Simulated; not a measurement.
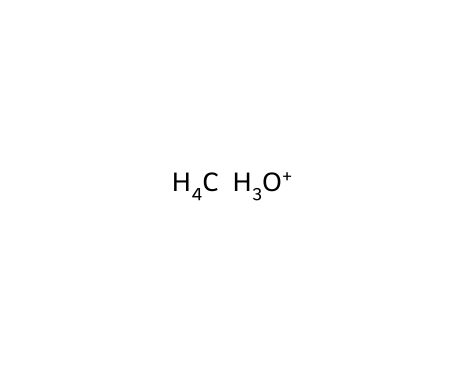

The drawing above gives the connectivity. The species has charge +1 and is a spin singlet. The geometry was computed by an optimisation with PBE-D4/def2-SVP. No frequency run is at hand to confirm it as a minimum.

Describe the 3D structure.

Formula CH₇O⁺. Its SMILES string is `C.[OH3+]`. Judged by distances it falls into 2 fragments: H3O, CH4. It has no ring. Coordination: 1 O trigonal pyramidal; 1 C tetrahedral.

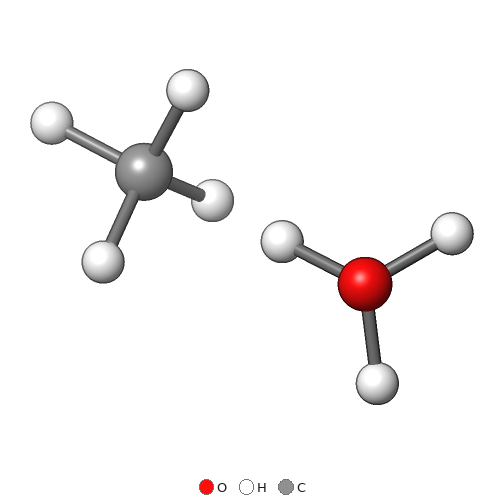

The run behind this (9 atoms in its input) needed 1.8 s on 2 threads of Intel Xeon 6975P-C. The host was shared with other jobs. The program was a development build.
